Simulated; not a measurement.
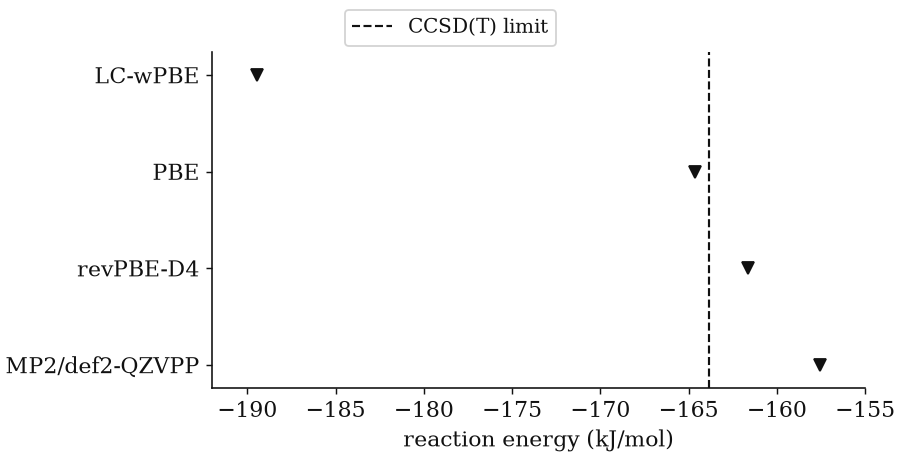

Electronic reaction energy of HfHOICl₂ ([OH][Hf]([Cl])([Cl])[I]) + KHO ([OH][K]) → HfH₂O₂Cl₂ ([OH][Hf]([OH])([Cl])[Cl]) + KI ([K][I]) (SMILES in brackets) at several levels (functionals in def2-TZVPP unless a basis is named), isolated molecules at PBE0-D4 triple-zeta geometries, minima by their frequencies, no zero-point or thermal terms. The line is frozen-core CCSD(T) at the basis limit (MP2 extrapolated from triple and quadruple zeta, plus CCSD(T) less MP2 in a smaller set). No dispersion term is added to LC-wPBE and PBE. The distance of MP2/def2-QZVPP to the limit includes basis error. Core potentials past Kr. The limit lies 13.7 kJ/mol from CCSD(T)/def2-TZVPP, so the line itself is uncertain by a part of that.

What range do the values span, the line included?

Answer. From −189.4 kJ/mol (LC-wPBE) to −157.5 kJ/mol (MP2/def2-QZVPP).

Give the values.

Answer.
```csv
level,kJ/mol,less CCSD(T) limit
LC-wPBE,−189.4,−25.6
PBE,−164.7,−0.8
revPBE-D4,−161.7,2.2
MP2/def2-QZVPP,−157.5,6.3
CCSD(T) limit,−163.8,0.0
```

Note: no scalar relativity up to krypton; outer-core shells are correlated without core-valence functions, which makes the correlated values less sure; spin-orbit coupling is left out, and with I and Hf it can shift these values.
